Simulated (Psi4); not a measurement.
## Run report: GaClF, polarizability calculation (part 1 of 2)

System: GaClF, multiplicity 2.
Method: wB97X-D/def2-QZVPP, UKS (Psi4 1.11).

The geometry comes from this level: PBE0-D4/def2-TZVP.

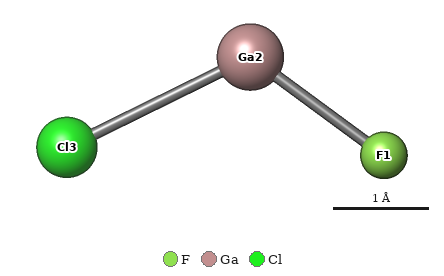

**Figure 1.** The structure (ball-and-stick view, seen on its broad side; atoms are numbered from 1 in the order of the input). Sticks mark near contacts.

**Summary**

```json
{"quantity": "outcome", "value": "converged"}
{"quantity": "total energy", "value": "−2485.111945 hartree"}
{"quantity": "dispersion energy", "value": "−0.000294 hartree"}
{"quantity": "basis functions", "value": "216"}
{"quantity": "⟨S²⟩", "value": "0.753"}
{"quantity": "dipole moment", "value": "2.12 D"}
{"quantity": "hardware", "value": "1 thread of Intel Xeon (Sapphire Rapids), 16 GiB of memory available, shared host"}
{"quantity": "wall time", "value": "2.2 min"}
{"quantity": "peak memory", "value": "1.1 GiB"}
```

**Input (input.inp)**
```
memory 1600 MB

molecule geom {
  0 2
  F     -2.68548980     0.55916996    -1.42636528
  Ga     0.12547781     1.22756609     0.21202727
  Cl     2.53960294    -1.90919030     1.18920465
  units bohr
  symmetry c1
}

set globals {
  basis def2-QZVPP
  reference uks
  puream true
  scf_type df
  dft_radial_points 99
  dft_spherical_points 590
  maxiter 150
}

properties("wb97x-d", properties=['dipole_polarizabilities'])
print_variables()
```

Launched with:
```bash
psi4 -n 1 input.inp input.out
```

**The program's output**
```
Psi4 1.11 release

   => Loading Basis Set <=

    Name: DEF2-QZVPP
    Role: ORBITAL
    Keyword: BASIS

   => WB97X-D: Empirical Dispersion <=

    Chai and Head-Gordon Dispersion Correction

        s6 =       1.000000

         ---------------------------------------------------------
                                   SCF
                              UKS Reference
                        1 Threads,   1525 MiB Core
         ---------------------------------------------------------

  ==> Geometry <==

    Molecular point group: c1
    Full point group: Cs

    Geometry (in Bohr), charge = 0, multiplicity = 2:

       Center              X                  Y                   Z               Mass
    ------------   -----------------  -----------------  -----------------  -----------------
         F           -3.485553691991     0.329165275507    -0.000000000000    18.998403162730
         GA          -0.232664839436     1.000981137099     0.000000000000    68.925573500000
         CL           2.352279399192    -2.151823916923    -0.000000000000    34.968852682000

  Running in c1 symmetry.

  Rotational constants: A =      0.63638  B =      0.10627  C =      0.09106 [cm^-1]
  Rotational constants: A =  19078.12844  B =   3185.91776  C =   2730.02255 [MHz]
  Nuclear repulsion =  237.378679143771194

  Charge       = 0
  Multiplicity = 2
  Electrons    = 57
  Nalpha       = 29
  Nbeta        = 28

  ==> Algorithm <==

  SCF Algorithm Type is DF.
  DIIS enabled.
  MOM disabled.
  Fractional occupation disabled.
  Guess Type is SAD.
  Energy threshold   = 1.00e-06
  Density threshold  = 1.00e-06
  Integral threshold = 1.00e-12

  ==> Primary Basis <==

  Basis Set: DEF2-QZVPP
    Blend: DEF2-QZVPP
    Number of shells: 66
    Number of basis functions: 216
    Number of Cartesian functions: 269
    Spherical Harmonics?: true
    Max angular momentum: 4

  ==> DFT Potential <==

   => LibXC <=

    Version 7.1.2

   => Composite Functional: WB97X-D <=

    wB97X-D Hyb-GGA Exchange-Correlation Functional

    Deriv               =              1
    GGA                 =           TRUE
    Meta                =          FALSE

    Exchange Hybrid     =           TRUE
    MP2 Hybrid          =          FALSE

   => Exchange-Correlation Functionals <=

    1.0000   wB97X-D range-separated functional

   => Exact (HF) Exchange <=

    0.7780            HF,LR [omega = 0.2000]
    0.2220               HF

   => LibXC Density Thresholds  <==

    XC_HYB_GGA_XC_WB97X_D:  1.00E-14

   => Molecular Quadrature <=

    Radial Scheme          =       TREUTLER
    Pruning Scheme         =           NONE
    Nuclear Scheme         =       TREUTLER

    Blocking Scheme        =         OCTREE
    BS radius alpha        =              1
    Pruning alpha          =              1
    Radial Points          =             99
    Spherical Points       =            590
    Total Points           =         168857
    Total Blocks           =           1361
    Max Points             =            256
    Max Functions          =            199
    Weights Tolerance      =       1.00E-15

   => Loading Basis Set <=

    Name: (DEF2-QZVPP AUX)
    Role: JKFIT
    Keyword: DF_BASIS_SCF

  ==> Integral Setup <==

  DFHelper Memory: AOs need 0.473 GiB; user supplied 0.473 GiB.
  SCF_SUBTYPE=INCORE selected. In-core MEM_DF algorithm will be used.
  Using in-core AOs.

  ==> MemDFJK: Density-Fitted J/K Matrices <==

    J tasked:                   Yes
    K tasked:                   Yes
    wK tasked:                  Yes
    Omega:                2.000E-01
    Memory [MiB]:               484
    Algorithm:                 Core
    Schwarz Cutoff:           1E-12
    Mask sparsity (%):       6.3829
    Fitting Condition:        1E-10

   => Auxiliary Basis Set <=

  Basis Set: (DEF2-QZVPP AUX)
    Blend: DEF2-UNIVERSAL-JKFIT
    Number of shells: 123
    Number of basis functions: 471
    Number of Cartesian functions: 619
    Spherical Harmonics?: true
    Max angular momentum: 5

  Cached 50.0% of DFT collocation blocks in 0.347 [GiB].

  Minimum eigenvalue in the overlap matrix is 5.2291059932E-04.
  Reciprocal condition number of the overlap matrix is 9.5768510396E-05.
    Using symmetric orthogonalization.

  ==> Pre-Iterations <==

  SCF Guess: Superposition of Atomic Densities via on-the-fly atomic UHF (no occupation information).

   -------------------------
    Irrep   Nso     Nmo
   -------------------------
     A        216     216
   -------------------------
    Total     216     216
   -------------------------

  ==> Iterations <==

                           Total Energy        Delta E     RMS |[F,P]|

   @DF-UKS iter SAD: -2481.26165779731764   -2.48126e+03   0.00000e+00
   @DF-UKS iter   1: -2482.94063595772650   -1.67898e+00   1.76368e-02 DIIS/ADIIS
   @DF-UKS iter   2: -2432.91043363495146    5.00302e+01   5.20326e-02 DIIS/ADIIS
   @DF-UKS iter   3: -2484.96731658105364   -5.20569e+01   4.75880e-03 DIIS/ADIIS
   @DF-UKS iter   4: -2485.08277069480391   -1.15454e-01   1.30988e-03 DIIS/ADIIS
   @DF-UKS iter   5: -2485.10711672419711   -2.43460e-02   5.96939e-04 DIIS/ADIIS
   @DF-UKS iter   6: -2485.11100400372743   -3.88728e-03   1.66688e-04 DIIS/ADIIS
   @DF-UKS iter   7: -2485.11162757587908   -6.23572e-04   6.85656e-05 DIIS
   @DF-UKS iter   8: -2485.11183355209732   -2.05976e-04   2.19610e-05 DIIS
   @DF-UKS iter   9: -2485.11191796019784   -8.44081e-05   1.20190e-05 DIIS
   @DF-UKS iter  10: -2485.11194268109102   -2.47209e-05   3.51829e-06 DIIS
   @DF-UKS iter  11: -2485.11194445608226   -1.77499e-06   1.13860e-06 DIIS
   @DF-UKS iter  12: -2485.11194455112172   -9.50395e-08   3.01016e-07 DIIS
  Energy and wave function converged.

  ==> Post-Iterations <==

   Electrons on quadrature grid:
      Nalpha   =   28.9999979594 ; deviation = -2.041e-06
      Nbeta    =   27.9999979964 ; deviation = -2.004e-06
      Ntotal   =   56.9999959557 ; deviation = -4.044e-06

   @Spin Contamination Metric:   3.012230767E-03
   @S^2 Expected:                7.500000000E-01
   @S^2 Observed:                7.530122308E-01
   @S   Expected:                5.000000000E-01
   @S   Observed:                5.000000000E-01

    Orbital Energies [Eh]
    ---------------------

    Alpha Occupied:

       1A   -372.850508     2A   -101.706719     3A    -46.118004
       4A    -40.849468     5A    -40.847665     6A    -40.846005
       7A    -24.780049     8A     -9.589703     9A     -7.335760
      10A     -7.329114    11A     -7.328696    12A     -5.658314
      13A     -3.937967    14A     -3.932985    15A     -3.928815
      16A     -1.253718    17A     -0.988782    18A     -0.978543
      19A     -0.976342    20A     -0.976289    21A     -0.969697
      22A     -0.912304    23A     -0.579010    24A     -0.506945
      25A     -0.495869    26A     -0.488166    27A     -0.427213
      28A     -0.424724    29A     -0.332955

    Alpha Virtual:

      30A     -0.005357    31A      0.063493    32A      0.076397
      33A      0.115671    34A      0.139308    35A      0.168157
      36A      0.198619    37A      0.210989    38A      0.243940
      39A      0.257819    40A      0.276985    41A      0.289066
      42A      0.290215    43A      0.324352    44A      0.388531
      45A      0.408167    46A      0.413620    47A      0.444864
      48A      0.503808    49A      0.515554    50A      0.521980
      51A      0.533562    52A      0.567324    53A      0.617584
      54A      0.630879    55A      0.661656    56A      0.674737
      57A      0.701468    58A      0.711125    59A      0.738184
      60A      0.768467    61A      0.786404    62A      0.815883
      63A      0.848569    64A      0.851786    65A      0.864242
      66A      0.884942    67A      0.912844    68A      1.042814
      69A      1.069128    70A      1.215684    71A      1.217524
      72A      1.245409    73A      1.246096    74A      1.283107
      75A      1.295952    76A      1.296929    77A      1.335761
      78A      1.377940    79A      1.394835    80A      1.412029
      81A      1.454397    82A      1.527574    83A      1.537107
      84A      1.591518    85A      1.633967    86A      1.653307
      87A      1.696218    88A      1.730532    89A      1.743153
      90A      1.745295    91A      1.801561    92A      1.814616
      93A      1.824319    94A      1.857437    95A      1.871019
      96A      1.908457    97A      1.911993    98A      1.944690
      99A      1.986432   100A      2.029655   101A      2.049756
     102A      2.115017   103A      2.128268   104A      2.240702
     105A      2.258778   106A      2.296963   107A      2.326814
     108A      2.491011   109A      2.558563   110A      2.663874
     111A      2.801334   112A      2.856533   113A      2.923479
     114A      3.022169   115A      3.096161   116A      3.314386
     117A      3.324536   118A      3.449165   119A      3.462798
     120A      3.486217   121A      3.671420   122A      3.671660
     123A      3.679436   124A      3.681181   125A      3.757369
     126A      3.769934   127A      3.799086   128A      3.866760
     129A      3.876736   130A      3.965601   131A      3.965799
     132A      4.001848   133A      4.005451   134A      4.029535
     135A      4.125773   136A      4.143015   137A      4.203781
     138A      4.278667   139A      4.292507   140A      4.340901
     141A      4.429369   142A      4.449453   143A      4.472922
     144A      4.583189   145A      4.607423   146A      4.626885
     147A      4.818566   148A      4.902005   149A      5.180212
     150A      5.212899   151A      5.527624   152A      5.584607
     153A      5.667181   154A      6.034560   155A      6.170946
     156A      6.253650   157A      6.266771   158A      6.304317
     159A      6.327746   160A      6.405540   161A      6.411168
     162A      6.589847   163A      6.628561   164A      6.997546
     165A      7.058265   166A      7.715022   167A      8.458454
     168A     10.726675   169A     10.731176   170A     10.828684
     171A     10.845610   172A     10.979732   173A     11.507867
     174A     11.508064   175A     11.517968   176A     11.518743
     177A     11.518929   178A     11.523821   179A     11.534678
     180A     11.544112   181A     11.588298   182A     14.670508
     183A     14.672465   184A     14.746468   185A     14.756688
     186A     14.906975   187A     14.937346   188A     14.959867
     189A     15.284927   190A     15.945051   191A     15.956395
     192A     15.998134   193A     16.232977   194A     16.254878
     195A     16.498684   196A     21.511779   197A     21.516379
     198A     21.564433   199A     21.565595   200A     21.592107
     201A     21.640710   202A     21.696923   203A     28.675099
     204A     41.834015   205A     41.835583   206A     41.883063
     207A     54.084056   208A     54.411623   209A     98.205928
     210A    178.151414   211A    179.620189   212A    181.712993
     213A    183.226020   214A    285.224632   215A    525.344737
     216A   1127.251598

    Beta Occupied:
```
